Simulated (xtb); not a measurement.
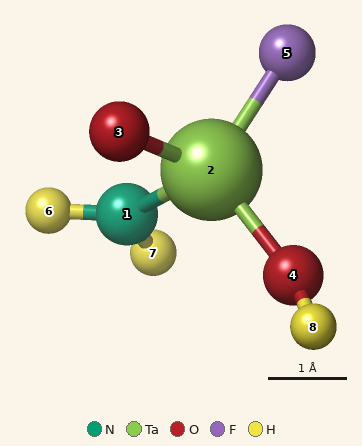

Fig. 1: The structure (ball-and-stick view, seen at a tilt; atoms are numbered from 1 in the order of the input). Sticks mark near contacts. Bond lengths as drawn: F–Ta 1.89 Å, H–N 1.01 to 1.02 Å, H–O 0.96 Å, N–Ta 1.98 Å and O–Ta 1.71 to 1.83 Å.

## Frequency calculation of TaNH3O2F (part 1 of 2)

- system: TaNH3O2F
- method: GFN2-xTB (xtb 6.7.1)

The geometry was optimised with GFN2-xTB.

### The input (struc.xyz)
```
8

N     -0.61360100     1.18157300     0.59452800
Ta     0.55807400    -0.29692800    -0.02167700
O      0.86664900    -1.14731900     1.43046500
O     -0.26552100    -1.31814700    -1.30069400
F      2.16157400     0.50929200    -0.61949200
H     -0.89841000     1.37069700     1.54986800
H     -1.12875300     1.81894900    -0.00672300
H     -0.68001100    -2.11810600    -1.62626500
```

### File .CHRG
```
0
```

### File .UHF
```
0
```

### File xcontrol
```
$symmetry
   desy=0.3
$end
```

Run on 1 thread of Intel Xeon @ 2.50GHz (Skylake/Cascade Lake), 189 GiB of memory available, shared host.

Command:
```bash
xtb --gfn 2 --hess --input xcontrol --parallel 1 -- struc.xyz > run.log
```

### The program's output
```
* xtb version 6.7.1
   ID    Z sym.   atoms
    1    7 N      1
    2   73 Ta     2
    3    8 O      3, 4
    4    9 F      5
    5    1 H      6-8

           -------------------------------------------------
          |                Calculation Setup                |
           -------------------------------------------------

          program call               : xtb --gfn 2 --hess --input xcontrol --parallel 1 -- struc.xyz
          coordinate file            : struc.xyz
          omp threads                :                     1

           -------------------------------------------------
          |                 G F N 2 - x T B                 |
           -------------------------------------------------

      * Hamiltonian:
        H0-scaling (s, p, d)           1.850000    2.230000    2.230000
        zeta-weighting                 0.500000
      * Dispersion:
        s8                             2.700000
        a1                             0.520000
        a2                             5.000000
        s9                             5.000000
      * Repulsion:
        kExp                           1.500000    1.000000
        rExp                           1.000000
      * Coulomb:
        alpha                          2.000000
        third order                    shell-resolved
        anisotropic                    true
        a3                             3.000000
        a5                             4.000000
        cn-shift                       1.200000
        cn-exp                         4.000000
        max-rad                        5.000000

          ...................................................
          :                      SETUP                      :
          :.................................................:
          :  # basis functions                  29          :
          :  # atomic orbitals                  28          :
          :  # shells                           14          :
          :  # electrons                        32          :
          :  max. iterations                   250          :
          :  Hamiltonian                  GFN2-xTB          :
          :  restarted?                      false          :
          :  GBSA solvation                  false          :
          :  PC potential                    false          :
          :  electronic temp.          300.0000000     K    :
          :  accuracy                    1.0000000          :
          :  -> integral cutoff          0.2500000E+02      :
          :  -> integral neglect         0.1000000E-07      :
          :  -> SCF convergence          0.1000000E-05 Eh   :
          :  -> wf. convergence          0.1000000E-03 e    :
          :  Broyden damping             0.4000000          :
          :  net charge                          0          :
          :  unpaired electrons                  0          :
          ...................................................

 iter      E             dE          RMSdq      gap      omega  full diag
   1    -18.6351834 -0.186352E+02  0.163E+01    2.09       0.0  T
   2    -19.1620915 -0.526908E+00  0.161E+01    5.48       1.0  T
   3    -19.3688342 -0.206743E+00  0.104E+01    4.44       1.0  T
   4    -19.3783923 -0.955808E-02  0.863E+00    4.55       1.0  T
   5    -19.4020121 -0.236198E-01  0.377E+00    3.78       1.0  T
   6    -19.4167300 -0.147180E-01  0.201E+00    4.42       1.0  T
   7    -19.4190511 -0.232107E-02  0.405E-01    4.40       1.0  T
   8    -19.4191667 -0.115551E-03  0.334E-01    4.30       1.0  T
   9    -19.4192473 -0.806562E-04  0.502E-02    4.35       1.0  T
  10    -19.4192499 -0.262840E-05  0.442E-02    4.35       1.0  T
  11    -19.4192509 -0.929952E-06  0.583E-03    4.34       6.1  T
  12    -19.4192509  0.162840E-08  0.578E-03    4.34       6.1  T
  13    -19.4192509 -0.283540E-07  0.916E-04    4.35      38.6  T
  14    -19.4192509 -0.558412E-09  0.274E-04    4.35     128.8  T

   *** convergence criteria satisfied after 14 iterations ***

         #    Occupation            Energy/Eh            Energy/eV
      -------------------------------------------------------------
         1        2.0000           -0.8095993             -22.0303
       ...           ...                  ...                  ...
        10        2.0000           -0.4849806             -13.1970
        11        2.0000           -0.4829103             -13.1407
        12        2.0000           -0.4798550             -13.0575
        13        2.0000           -0.4286567             -11.6643
        14        2.0000           -0.4278938             -11.6436
        15        2.0000           -0.4206403             -11.4462
        16        2.0000           -0.4158876             -11.3169 (HOMO)
        17                         -0.2562102              -6.9718 (LUMO)
        18                         -0.2429877              -6.6120
        19                         -0.1870789              -5.0907
        20                         -0.1715593              -4.6684
        21                         -0.1654538              -4.5022
       ...                                ...                  ...
        28                          0.6639629              18.0673
      -------------------------------------------------------------
                  HL-Gap            0.1596774 Eh            4.3450 eV
             Fermi-level           -0.3360489 Eh           -9.1444 eV

 SCC (total)                   0 d,  0 h,  0 min,  0.015 sec
 SCC setup                      ...        0 min,  0.000 sec (  1.077%)
 Dispersion                     ...        0 min,  0.000 sec (  0.447%)
 classical contributions        ...        0 min,  0.000 sec (  0.206%)
 integral evaluation            ...        0 min,  0.002 sec ( 15.997%)
 iterations                     ...        0 min,  0.008 sec ( 53.053%)
 molecular gradient             ...        0 min,  0.004 sec ( 27.657%)
 printout                       ...        0 min,  0.000 sec (  1.340%)

         :::::::::::::::::::::::::::::::::::::::::::::::::::::
         ::                     SUMMARY                     ::
         :::::::::::::::::::::::::::::::::::::::::::::::::::::
         :: total energy             -19.329604626037 Eh    ::
         :: gradient norm              0.000021440383 Eh/a0 ::
         :: HOMO-LUMO gap              4.345042037296 eV    ::
         ::.................................................::
         :: SCC energy               -19.419246359486 Eh    ::
         :: -> isotropic ES            0.117664146691 Eh    ::
         :: -> anisotropic ES          0.003195120296 Eh    ::
         :: -> anisotropic XC         -0.000662907599 Eh    ::
         :: -> dispersion             -0.003966396511 Eh    ::
         :: repulsion energy           0.089641733448 Eh    ::
         :: add. restraining           0.000000000000 Eh    ::
         :: total charge              -0.000000000000 e     ::
         :::::::::::::::::::::::::::::::::::::::::::::::::::::

           -------------------------------------------------
          |                Numerical Hessian                |
           -------------------------------------------------
step length          :   0.00500
SCC accuracy         :   0.30000
Hessian scale factor :   1.00000
frozen atoms in %    :   0.00000    0
RMS gradient         :   0.00002
estimated CPU  time      0.01 min

writing file <hessian>.

 projected vibrational frequencies (cm⁻¹)
eigval :       -0.00    -0.00    -0.00    -0.00     0.00     0.00
eigval :      124.03   131.60   143.79   167.45   190.58   276.94
eigval :      368.00   389.96   421.59   469.31   504.14   535.76
eigval :      599.13   784.73  1507.83  3377.35  3415.07  3642.29
           -------------------------------------------------
          |                Property Printout                |
           -------------------------------------------------

    * Orbital Energies and Occupations

         #    Occupation            Energy/Eh            Energy/eV
      -------------------------------------------------------------
         1        2.0000           -0.8096006             -22.0304
       ...           ...                  ...                  ...
         4        2.0000           -0.6348301             -17.2746
         5        2.0000           -0.5903086             -16.0631
         6        2.0000           -0.5379706             -14.6389
         7        2.0000           -0.5165227             -14.0553
         8        2.0000           -0.4932231             -13.4213
         9        2.0000           -0.4901107             -13.3366
        10        2.0000           -0.4849816             -13.1970
        11        2.0000           -0.4829112             -13.1407
        12        2.0000           -0.4798557             -13.0575
        13        2.0000           -0.4286569             -11.6643
        14        2.0000           -0.4278940             -11.6436
        15        2.0000           -0.4206405             -11.4462
        16        2.0000           -0.4158864             -11.3168 (HOMO)
        17                         -0.2562107              -6.9718 (LUMO)
        18                         -0.2429883              -6.6120
        19                         -0.1870793              -5.0907
        20                         -0.1715599              -4.6684
        21                         -0.1654544              -4.5022
        22                         -0.1134374              -3.0868
        23                          0.0587713               1.5992
        24                          0.1734319               4.7193
        25                          0.1807774               4.9192
        26                          0.5285392              14.3823
        27                          0.6244087              16.9910
        28                          0.6639624              18.0673
      -------------------------------------------------------------
                  HL-Gap            0.1596757 Eh            4.3450 eV
             Fermi-level           -0.3360486 Eh           -9.1443 eV

     #   Z          covCN         q      C6AA      α(0)
     1   7 N        2.489    -0.450    31.861     8.383
     2  73 Ta       2.883     1.224   260.037    35.183
     3   8 O        0.722    -0.537    24.693     6.659
     4   8 O        1.527    -0.581    24.807     6.718
     5   9 F        0.659    -0.405    13.612     4.355
     6   1 H        0.864     0.213     1.042     1.599
     7   1 H        0.864     0.198     1.114     1.653
     8   1 H        0.809     0.337     0.618     1.235
```
